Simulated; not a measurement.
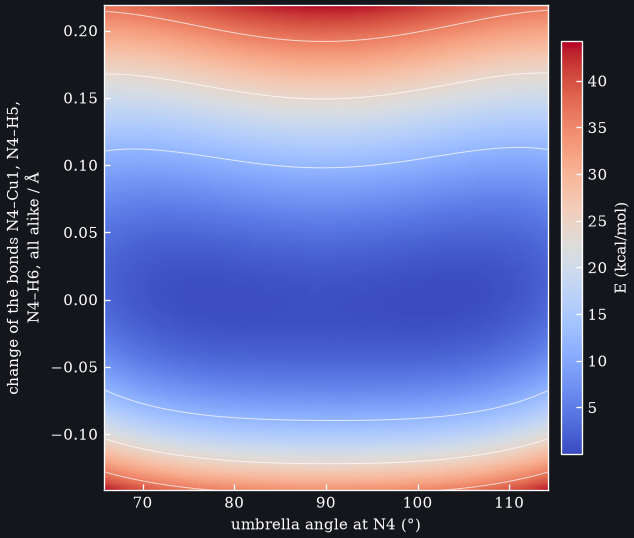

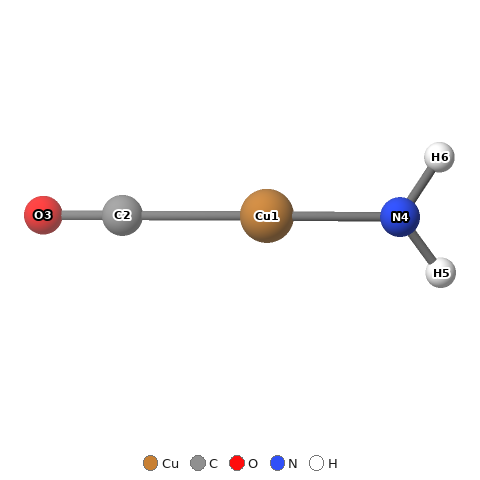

Energy landscape of Cu(CO)(NH2). 
- Coordinates scanned: (1) umbrella angle at N4 (between each of its bonds and their common axis; 90 is planar); (2) change of the bonds N4–Cu1, N4–H5, N4–H6, all alike.
- Nothing is relaxed (all other coordinates rigid).
- The grid has 9 × 9 points.
- Points are written as (first, second).
- Energies are in kcal/mol, from the relaxed molecule at the same level.
- Computed with RHF/def2-TZVP.

The picture shows a smooth colour map with a few white contour lines. Between grid points the surface is interpolated. The second picture is the structure at the lowest point.

Q: What does the map say about the system?

A: The lowest grid point is at (102.1°, −0.006 Å), 0.048 kcal/mol from the relaxed molecule at the same level. The highest grid point, (90.0°, 0.219 Å), lies 44.2 kcal/mol above the lowest.

The input of one point:

```yaml
crystal:
  periodic: [false, false, false]
  atoms:
    - { symbol: Cu, position_ang: [0.032251, 0.029613, 0.250036] }
    - { symbol: C, position_ang: [0.008627, 0.005285, 2.252282] }
    - { symbol: O, position_ang: [-0.008141, -0.01159, 3.348832] }
    - { symbol: "N", position_ang: [0.132988, 0.125281, -1.60764] }
    - { symbol: H, position_ang: [0.468569, -0.650502, -2.128274] }
    - { symbol: H, position_ang: [-0.615993, 0.51891, -2.126868] }
basis:
  gaussian: { orbitals: def2-TZVP }
hamiltonian:
  xc: hf
output:
  forces: true
```

Each point was launched as `dft run input.yaml --threads 1 --pin off --max-ram 2560MiB --backend cpu --events-out ev --progress --plain --runs-dir out`. The whole map (81 points run) took 8.3 min on 1 thread of Intel(R) Xeon(R) Platinum 8259CL CPU @ 2.50GHz (Skylake/Cascade Lake) (shared host).
